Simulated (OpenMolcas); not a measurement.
# A OpenMolcas job on C3H2N (SMILES C=[C]C#N)

Wanted: molecular dynamics of C3H2N.

Program for the calculation: OpenMolcas 26.06.

2 further runs of the same task are left out: 2 set aside as unsound or not needed.

**1. The system as given**

The species is C3H2N (6 atoms), meant as a doublet with charge 0. SMILES: `C=[C]C#N`. Geometry: relaxed at GFN2-xTB. The run starts from this shape.

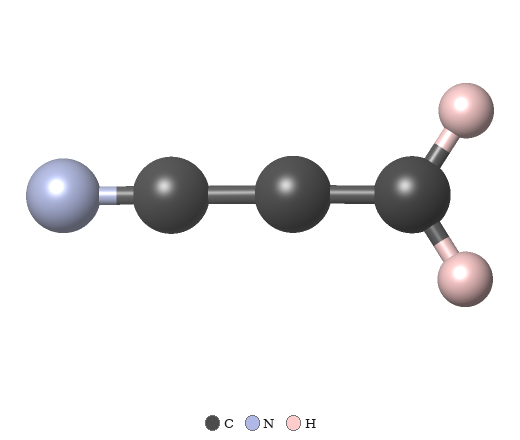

The structure, seen from a chosen angle (carbon dark grey, nitrogen light blue, hydrogen pink).

**2. The job**

File run.inp:

```
* C3H2N Hartree-Fock

&GATEWAY
  COORD
  6
  angstrom
  C       -0.514710       0.908720      -0.300050
  C        0.101690      -0.166300       0.061120
  C        0.723570      -1.274050       0.421020
  N        1.275170      -2.252820       0.743190
  H       -1.193160       0.933220      -1.145090
  H       -0.392560       1.851220       0.219800
  BASIS = ANO-L-VDZP
  GROUP = NoSym
>>> EXPORT MOLCAS_MAXITER=15
>>> Do While

&SEWARD

&SCF
  UHF
  SPIN = 2
  ITERATIONS = 4
  PRORBITALS = 1 1

&ALASKA

&DYNAMIX
  VELVER
  DT = 20
  VELO = 3
  THER = 0
  TEMP = 300
>>> EndDo
```

Run with:

```bash
$ export MOLCAS_MEM=1860
$ pymolcas run.inp > run.log
```

The log of the run:

```text
--- Start Module: gateway ---

                                              &GATEWAY

                       available to each process: 1.9 GB of memory, 1 thread

++    Symmetry information:
      ---------------------

                    Character Table for C1

                             E
                    a        1  x, y, xy, Rz, z, xz, Ry, yz, Rx, I
--

++    Basis set information:
      ----------------------

      Basis set label: C.ANO-L...3S2P1D.

      Electronic valence basis set:
      ------------------
      Associated Effective Charge   6.000000 au
      Associated Actual Charge      6.000000 au
      Nuclear Model: Point charge

      Shell  nPrim  nBasis  Cartesian Spherical Contaminant
         s      14       3        X
         p       9       2        X
         d       4       1                 X

      Basis set label: N.ANO-L...3S2P1D.

      Electronic valence basis set:
      ------------------
      Associated Effective Charge   7.000000 au
      Associated Actual Charge      7.000000 au
      Nuclear Model: Point charge

      Shell  nPrim  nBasis  Cartesian Spherical Contaminant
         s      14       3        X
         p       9       2        X
         d       4       1                 X

      Basis set label: H.ANO-L...2S1P.

[... 125 lines left out ...]
      Nuclear repulsion energy =   83.08045656
[... 42 lines left out ...]
++ Convergence information
                               UHF SCF        iterations: Energy and convergence statistics
[... 8 lines left out ...]
       No convergence after   3 Iterations
[... 4 lines left out ...]
 *                                             SCF/KS-DFT Program, Final results                                             *
 *                                                       Final Results                                                       *
[... 118 lines left out ...]
      Title: Natural orbitals
[... 19 lines left out ...]
          Orbital           41        42        43        44        45        46        47        48        49        50
          Energy            1.6664    0.6114    0.6802    1.7971    1.3138    2.8933    2.4678    1.4994    1.0294    1.6242
          Occ. No.          0.0000    0.0000    0.0000    0.0000    0.0000    0.0000    0.0000    0.0000    0.0000    0.0000

          Orbital           51        52        53        54        55        56        57
          Energy            1.7255    1.3583    1.5218    3.2776    2.1262    1.7840    1.2353
          Occ. No.          0.0000    0.0000    0.0000    0.0000    0.0000    0.0000    0.0000

--

++    Molecular properties:
      ---------------------

      Charge (e):
                      =   -0.0000
      Dipole Moment (debye):
      Origin of the operator (angstrom)=    0.3842   -0.6751    0.2241
                   X= -2.4059E+00               Y=  4.2504E+00               Z= -1.4037E+00           Total=  5.0818E+00
      Quadrupole Moment (debye*angstrom):
      Origin of the operator (angstrom)=    0.3842   -0.6751    0.2241
                  XX= -2.4587E+01              XY=  1.4312E+00              XZ=  3.6684E-01              YY= -2.5706E+01
                  YZ=  1.3432E+00              ZZ= -2.3475E+01
      In traceless form (debye*angstrom)
                  XX=  3.6509E-03              XY=  2.1468E+00              XZ=  5.5026E-01              YY= -1.6749E+00
                  YZ=  2.0148E+00              ZZ=  1.6713E+00
--

--- Stop Module: scf /rc=_RC_NOT_CONVERGED_ ---

>>> END DO

.#######################.
.# Convergence problem #.
.#######################.

    Timing: Wall=5.71 User=5.20 System=0.50
```

Wall time 6 s (1 thread of Arm Neoverse V2, shared host); peak memory 0.41 GiB.

**3. Reading the log**

The run stopped without converging.

What is wrong: the iteration cap is too low for convergence.
